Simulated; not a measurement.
# Electron bands of tetragonal ZnSe monolayer in an electric field

Tetragonal ZnSe monolayer; a = 4.024 Å in the plane. Calculated with the PBE functional (a plane-wave cutoff of 420 eV and 12 × 12 × 1 k-points). The field stands at right angles to the layer. Each panel has its zero at its own valence-band top.

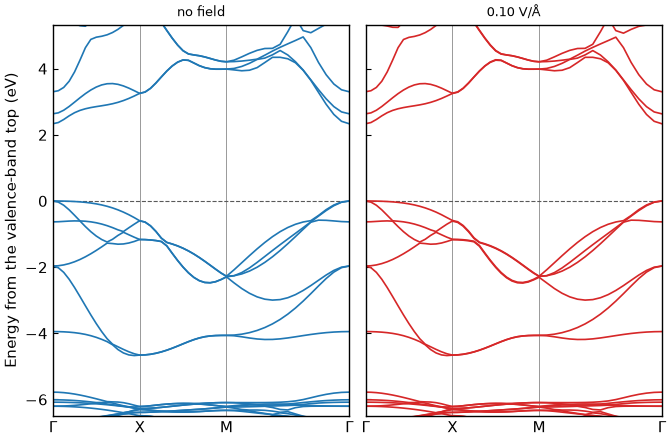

| field | gap on the path (eV) | smallest vertical gap (eV) | valence top | conduction bottom |
| --- | --- | --- | --- | --- |
| no field | 2.33 | 2.33 | Γ | Γ |
| 0.10 V/Å | 2.33 | 2.33 | Γ | Γ |

The gap on this path changes by less than 0.01 eV. Gaps from PBE tend to fall short of measured ones, often by a third or more. The run leaves out spin–orbit coupling, which splits some of these bands by up to a few tenths of an eV.

Measured cost of the runs behind these results (PBE-D3(BJ), ZnSe, 4 atoms, k-mesh 12×12×1, cutoff 420 eV), all on 2 threads of Arm Neoverse V1, shared host:

| run | wall time |
| --- | --- |
| SCF, bands and DOS | 39 s |
| SCF and bands | 37 s |
